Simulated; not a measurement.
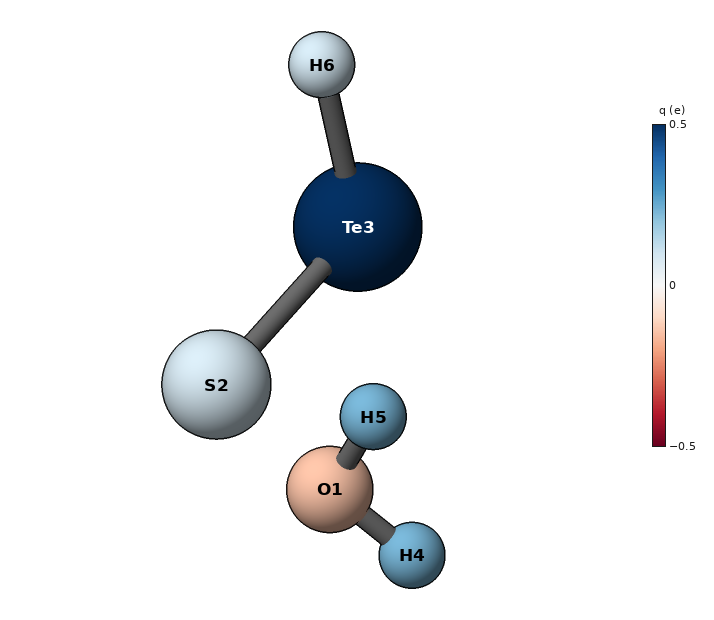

Atoms are coloured by their Mulliken charges. The species has charge +1 and is a spin singlet. The geometry was computed by an optimisation with PBE-D4/def2-SVP. No frequency run is at hand to confirm it as a minimum. Properties computed with RKS PBE-D4/def2-SVP, core potentials on Te.

Which atom carries the highest charge (most positive or least negative)?

Answer. Te3 (0.50 e).

And the lowest?

Answer. O1 (−0.15 e).

Give the Mulliken charges atom by atom.

```tsv
atom	value (e)
O1	−0.15
S2	0.09
Te3	0.50
H4	0.23
H5	0.23
H6	0.09
```

Mulliken values depend strongly on the basis set and can even reverse the polarity of a bond.

Cost: a run of the calculation behind this (6 atoms in its input) took 16 s of wall time on 2 threads of Arm Neoverse V1. The host was shared with other jobs. The program was a development build.
